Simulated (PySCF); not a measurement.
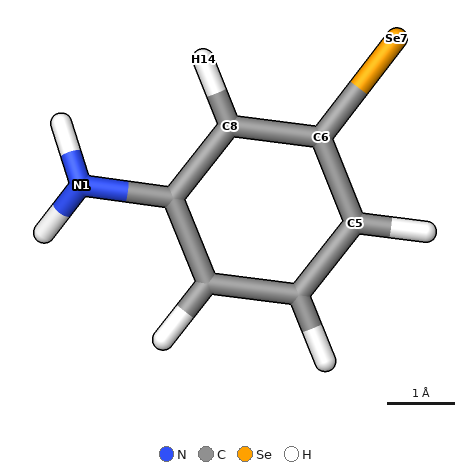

*The input geometry (stick view, seen on its broad side; atoms are numbered from 1 in the order of the input).*

Bond lengths as drawn: C–C 1.38 to 1.39 Å, C–H 1.08 Å, C–N 1.41 Å, C–Se 1.88 Å and H–N 1.01 Å.

**Excited-state calculation, with input and output: C6H6NSe (charge −1)**

The run: excited-state calculation of C6H6NSe, charge −1, SMILES Nc1cccc([Se-])c1. Method and program: TDA PBE0/def2-SVPD, vertical, gas phase, core orbitals frozen in the response (PySCF 2.14.0).

The geometry comes from this level: GFN2-xTB. It belongs to a series of runs on one base structure; here: PBE0/def2-SVPD; 6 states, TDA; grid level 4; aux def2-universal-jkfit.

The input
```
{"job": {"kind": "uv", "xc": "PBE0", "basis": "def2-SVPD", "nstates": 6, "ntriplets": 5, "tda": true, "scf": {"aux": "def2-universal-jkfit"}, "grid": 4}, "charge": -1, "multiplicity": 1}
N      2.305762     0.291038    -0.319408
C      0.927321     0.080814    -0.132177
C      0.420308    -1.213072    -0.057484
C     -0.946753    -1.403494     0.064464
C     -1.808657    -0.329123     0.120745
C     -1.308606     0.968171     0.049359
Se    -2.467428     2.448565     0.150385
C      0.059653     1.160637    -0.078678
H      2.603158     1.212581    -0.029531
H      2.882097    -0.435487     0.083370
H      1.096928    -2.059216    -0.091856
H     -1.339533    -2.412506     0.123263
H     -2.873142    -0.477896     0.226725
H      0.448212     2.168515    -0.131344
```

The first line tells a small driver script what to run in PySCF; the rest is the geometry in Å.

Run as:
```bash
OMP_NUM_THREADS=1 python <driver script> task.json out
```

The program's output
```
final grid: 323960 points
cycle   1  E = -2687.4131411411  dE =  4.188e-01  |g| = 4.980e-01  |ddm| = 1.343e+01
cycle   2  E = -2687.3860758163  dE =  2.707e-02  |g| = 6.128e-01  |ddm| = 5.189e+00
cycle   3  E = -2687.5038083462  dE = -1.177e-01  |g| = 1.664e-01  |ddm| = 3.140e+00
cycle   4  E = -2687.5097528937  dE = -5.945e-03  |g| = 6.068e-02  |ddm| = 5.411e-01
cycle   5  E = -2687.5106995608  dE = -9.467e-04  |g| = 1.421e-02  |ddm| = 2.198e-01
cycle   6  E = -2687.5107308600  dE = -3.130e-05  |g| = 4.314e-03  |ddm| = 8.071e-02
cycle   7  E = -2687.5107362923  dE = -5.432e-06  |g| = 9.393e-04  |ddm| = 2.036e-02
cycle   8  E = -2687.5107365658  dE = -2.735e-07  |g| = 3.516e-04  |ddm| = 4.324e-03
cycle   9  E = -2687.5107365979  dE = -3.205e-08  |g| = 9.508e-05  |ddm| = 1.696e-03
cycle  10  E = -2687.5107366005  dE = -2.661e-09  |g| = 3.338e-05  |ddm| = 5.724e-04
cycle  11  E = -2687.5107366008  dE = -3.038e-10  |g| = 1.411e-05  |ddm| = 1.625e-04
converged SCF energy = -2687.5107366008

Static polarisability (au): isotropic 137.389, principal 86.774 133.989 191.402

Singlet excitations
state   eV       nm        f      main configurations
  1   3.3273    372.6   0.00073   H-1->L+1 0.93
  2   3.3438    370.8   0.00219   H->L 0.85, H->L+1 0.09
  3   3.4963    354.6   0.06191   H->L+1 0.56, H-1->L 0.18, H->L+2 0.08
  4   3.5489    349.4   0.01999   H-1->L 0.70, H->L+1 0.13
  5   3.7704    328.8   0.00829   H-1->L+2 0.52, H-1->L+3 0.24, H->L+2 0.09
  6   3.7848    327.6   0.05019   H->L+2 0.59, H->L+4 0.11, H-1->L+2 0.10

Triplet excitations (Tamm-Dancoff, eV): 2.8250 3.1969 3.2471 3.4123 3.4981
```

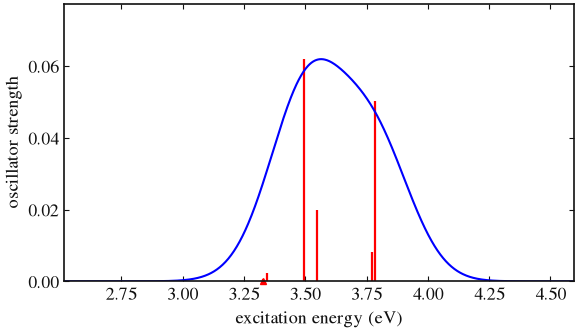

*Computed excitations as sticks (degenerate states added up, dark ones marked on the axis), with a Gaussian envelope of 0.35 eV full width at half maximum, scaled to the tallest.*

Of the 6 states the lowest lies at 3.33 eV (f = 0.001); the strongest line is at 3.50 eV, or 355 nm (f = 0.062).

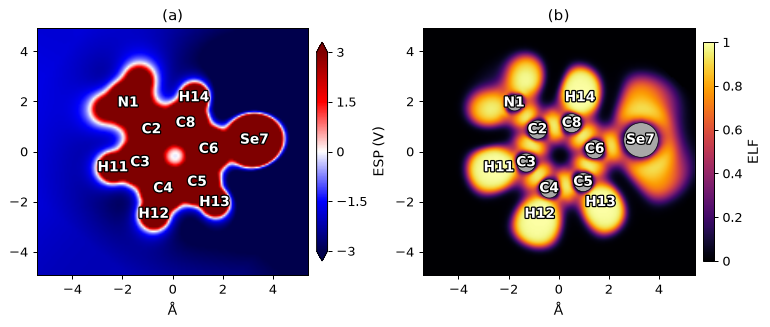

*(a) electrostatic potential; (b) ELF on the plane of atoms C4, C5 and H13. Grey discs, where drawn, cover atomic cores.*

Atoms in the plane: N, C, Se and H. C–C (1.38 Å): the ELF peaks at about 0.95 between the atoms, as expected for localised, shared-pair bonding. C–Se (1.88 Å): the ELF peaks at about 0.90 between the atoms, which marks a covalent bond.

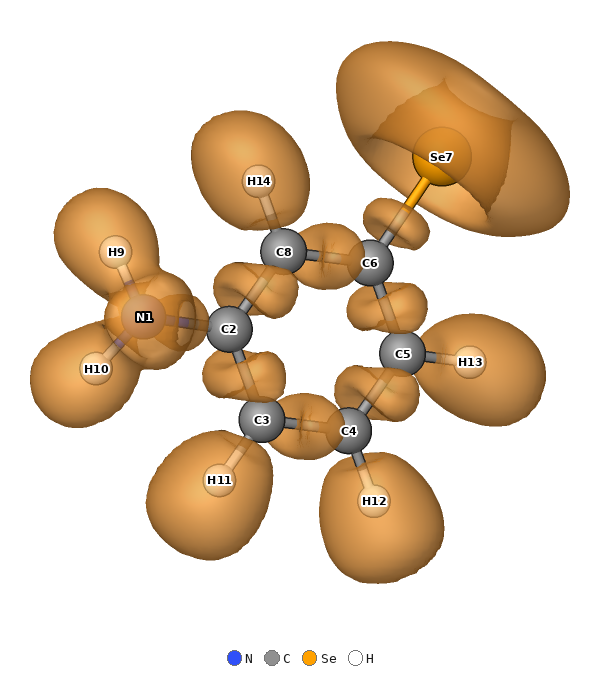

*Isosurface of the electron localisation function at 0.75 (orange), seen at an oblique angle. Only the valence region is drawn (cores and ρ < 0.01 e/Å³ removed).*

Values along some short contacts: C–C (1.38 Å): the ELF peaks at about 0.95 between the atoms, which marks a shared electron pair.

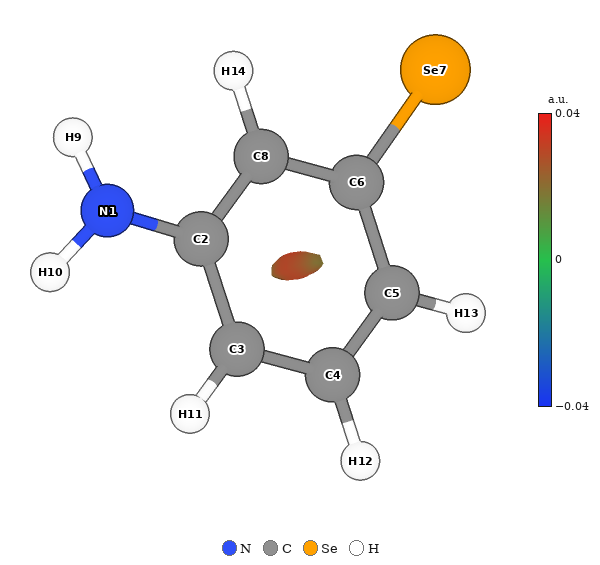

*Non-covalent interaction (NCI) plot: the surface where the reduced density gradient is 0.5, for densities under 0.05 a.u., coloured by sign(λ₂)ρ; seen at a tilt.*

Results in brief

```csv
quantity,value
outcome,converged
total energy,−2687.510737 hartree
HOMO,−0.46 eV
LUMO,3.61 eV
mean polarisability,137.39 a.u.
lowest singlet excitation,3.33 eV
hardware,"1 CPU thread, shared host"
wall time,54 s
peak memory,0.95 GiB
```

Notes

Settings noted for this run: PBE0/def2-SVPD; 6 states, TDA; grid level 4; aux def2-universal-jkfit. Spin–orbit coupling is left out, which matters for the heavy atoms.

Hardware used: one thread of Intel Xeon 6975P-C. The machine was shared with other jobs.
